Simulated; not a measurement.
# The potential across 1T-MnSeTe bilayer, like faces together

1T-MnSeTe bilayer, like faces together between vacuum on both sides (PBE-D3(BJ), 18 × 18 k-points in the plane). The curve is the electrostatic potential energy of an electron, averaged over planes parallel to the surface; zero is the Fermi level.

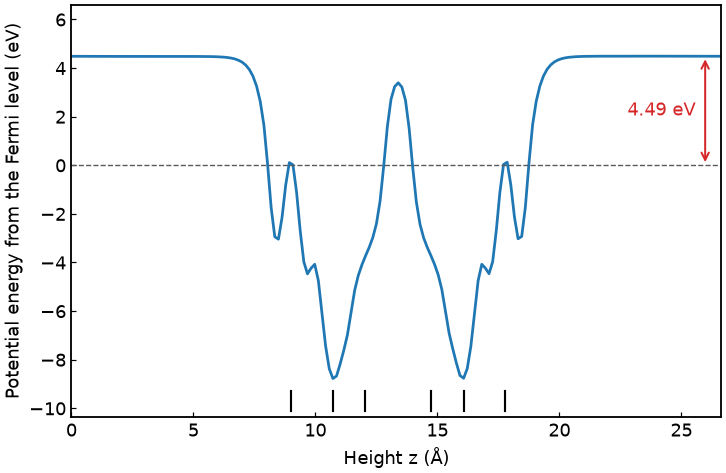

Away from the layers the potential is flat, and its height above the Fermi level is the work function: 4.49 eV on the upper face and 4.48 eV on the lower one. The ticks at the foot mark the six atomic layers, 8.8 Å from the first to the last. Near the atoms the curve depends on how their cores are smoothed; only its flat parts count here. The sheet is a model: the run doesn't tell whether it can be made.

Values given without a source come from calculations.

The run (SCF, bands and DOS, PBE-D3(BJ), spin-polarised, MnTeSe, 6 atoms, k-mesh 18×18×1, cutoff 420 eV) took 85 s on 4 threads of Intel Xeon Platinum 8488C (Sapphire Rapids), shared host.
